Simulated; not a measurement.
## Single-point calculation of C2H2FI

- system: C2H2FI
- method: wB97X/def2-SVP, RKS, core potentials def2-SVP

A bond length was changed on purpose from its optimised value.

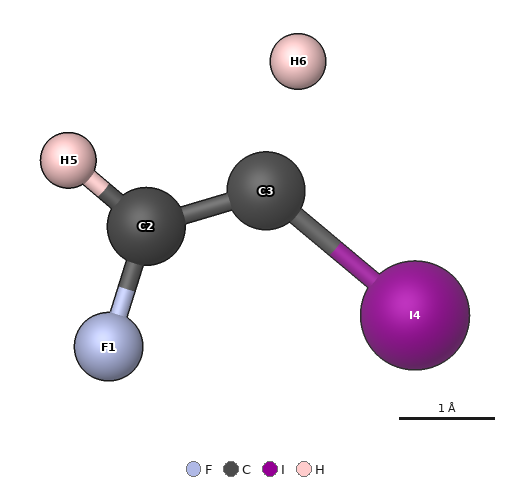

Fig. 1: The structure as given in the input (ball-and-stick view, seen on its broad side; atoms are numbered from 1 in the order of the input). Sticks are drawn by distance; a stretched bond gets none, so the picture shows separate pieces.

The input
```yaml
crystal:
  periodic: [false, false, false]
  atoms:
    - {symbol: F, position_ang: [0.531705, -1.009077, -1.662186]}
    - {symbol: C, position_ang: [0.613905, -0.224877, -0.594586]}
    - {symbol: C, position_ang: [-0.398595, 0.010323, 0.217714]}
    - {symbol: I, position_ang: [-2.279695, -0.797177, -0.029686]}
    - {symbol: H, position_ang: [1.601405, 0.203323, -0.458786]}
    - {symbol: H, position_ang: [-0.229200, 0.853400, 1.327300]}
basis:
  gaussian: {orbitals: def2-SVP}
hamiltonian: {xc: {name: wB97X}}
accuracy: high
output: {orbitals: {seedname: orbitals}}
```

Command:
```bash
dft run in.yaml --threads 1 --pin off --max-ram 2610MiB --events-out events.jsonl --progress --plain --runs-dir runs
```

The program's output
```
Functional definition: wB97X
  name "wB97X"
  parameter omega = 0.3/bohr
  parameter cx = 0.157706
  parameter cx1 = 0.726479
  parameter cx2 = 1.04760
  parameter cx3 = -5.70635
  parameter cx4 = 13.2794
  parameter css1 = -4.33879
  parameter css2 = 18.2308
  parameter css3 = -31.7430
  parameter css4 = 17.2901
  parameter cos1 = 2.37031
  parameter cos2 = -11.3995
  parameter cos3 = 6.58405
  parameter cos4 = -3.78132
  exchange = spin_sum(e_x_unif_sr(omega)*poly(b97_u_x, 1 - cx, cx1, cx2, cx3, cx4)) + cx*exact_x_sr(omega)
      + exact_x_lr(omega)
  correlation = spin_sum(e_c_pw_same_spin*poly(b97_u_same, 1, css1, css2, css3, css4))
      + integral(e_c_pw_opposite_spin*poly(b97_u_opposite, 1, cos1, cos2, cos3, cos4))
1846 factors; integrals over basis functions are off by at most 3.6e-9 eV
317 factors; integrals over basis functions are off by at most 1.6e-9 eV
mean field evaluation 1: about -12917.3674 eV, gradient 2.1e1 eV
mean field evaluation 2: about -12918.0109 eV, gradient 1.5e1 eV
mean field evaluation 4: about -12918.3843 eV, gradient 8.9e-1 eV
mean field evaluation 8: about -12918.4908 eV, gradient 1.1e-1 eV
mean field evaluation 16: about -12918.4908 eV, gradient 1.1e-4 eV
mean field -12918.49081648 eV, -474.7457810379 hartree, gradient 3.7e-8 eV, S^2 0.000000; 0 other end points of the search recorded, 0 dependent functions left out
reference -12918.49081427 eV, -474.7457809570 hartree; 24, 24 occupied and 54, 54 virtual orbitals, 1846 factors
Total energy: -12918.49081427 eV, -474.7457809570 hartree
```

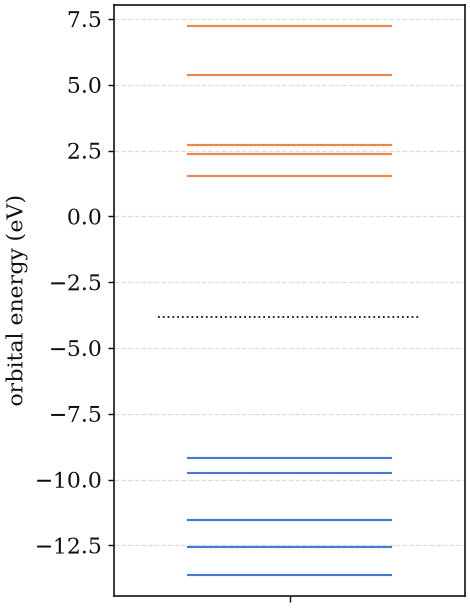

Fig. 2: Orbital energies near the frontier; the dotted line parts filled from empty levels, and levels within 0.02 eV of each other stand side by side. Highest filled −9.17 eV, lowest empty 1.54 eV, 10.71 eV apart.

Key numbers

| quantity | value |
| --- | --- |
| outcome | converged |
| total energy | −474.745781 hartree |
| basis functions | 78 |
| SCF solution under orbital rotations | stable |
| HOMO | −9.17 eV |
| LUMO | 1.54 eV |
| hardware | 1 thread of Arm Neoverse V2, 24 GiB of memory available, shared host |
| wall time | 21 s |
| peak memory | 0.44 GiB |
